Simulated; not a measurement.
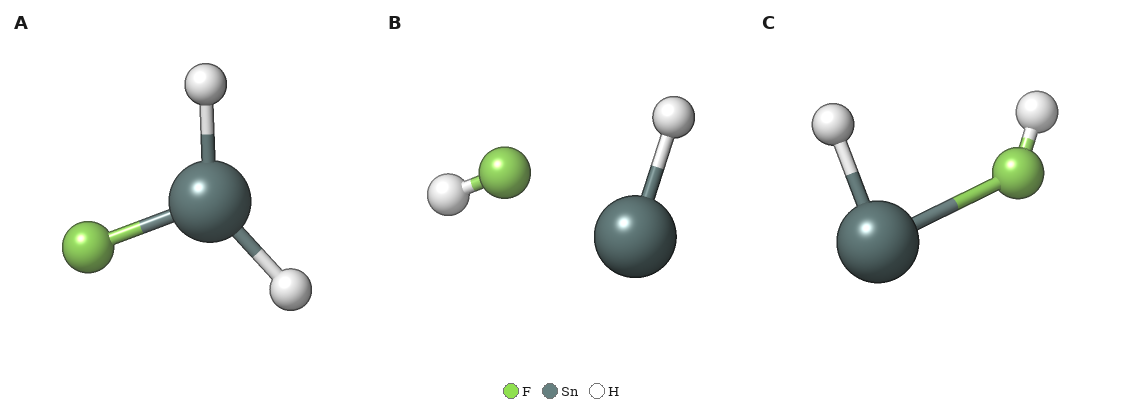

3 stationary structures of one formula. Charge +1, singlet. Geometries: PBE0-D4/def2-TZVP. Electronic energies: RHF-CCSD(T) (frozen core)/def2-TZVPP, without zero-point energy. No frequency run is at hand to confirm each as a minimum.

### Which structure is the most stable?

C is lowest (Cs); B lies 0.016 eV above it (Cs), A lies 0.866 eV above it (C2v).

Run times: 3 timed runs behind this (CCSD(T)/def2-TZVPP; inputs of 4 atoms) took 3.5 to 10 s of wall time each, on 2 threads of Arm Neoverse V1. The hosts were shared, so the times are rough. The program was a development build.
